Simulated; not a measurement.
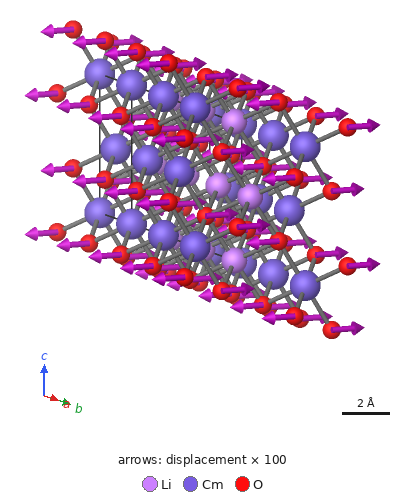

This is a relaxation of a crystal of LiCmO₂ (built on the NaFeO2 type). The starting structure is drawn; purple arrows show the displacements (the part carried along by the change of the cell is left out), 100 times their true length.

The picture is a ball-and-stick view of the reduced cell, repeated 3 × 1 × 1 with one cell outlined, seen from a free direction. Lengths and directions refer to the drawn axes.

Case: volume × 0.980.

The calculation used DFT PBE, scalar-relativistic, plane waves, PAW. Settings: plane-wave cutoff 420 eV; k-point mesh 8 × 8 × 4; occupations gaussian; smearing width 0.05 eV; collinear spin; cell relaxed at fixed volume; force threshold 0.01 eV/Å; at most 40 steps.

> Which element moves most?

Oxygen: up to 0.015 Å, against 0.000 Å for curium.

> What did the optimiser do to the structure, and how much energy did it gain?

The energy falls by 7.0 meV per cell of the calculation in 2 accepted moves (3 points after the start). The largest force component goes from 0.18 to 0.00098 eV/Å. The pressure goes from 2.50 to 1.45 GPa. At 1 point the geometry stayed and the basis and grid were re-selected for the new cell (energy shift of 0.2 meV per cell of the calculation at most each time). The largest moves relative to the cell, 0.015 Å, are those of O atoms. Cm and Li stay in place. The drawn cell changes at constant volume: a 3.461 → 3.471 Å (+0.3 %), b 5.474 → 5.448 Å (−0.5 %), c 5.992 → 6.009 Å (+0.3 %), α 111.3° → 111.5°. Near-neighbour distances that change, for instance: Cm–O 2.351 → 2.360 Å, Li–O 2.392 → 2.384 Å. The space group stays C2/m (No. 12). The run may lie on a higher electronic state than the lowest, so the end point isn't shown to be the ground-state structure.

The PBE fixed-volume relaxation behind this (8 atoms in its input) took 2.5 min of wall time on 2 threads (processor not recorded). The program was a development build.
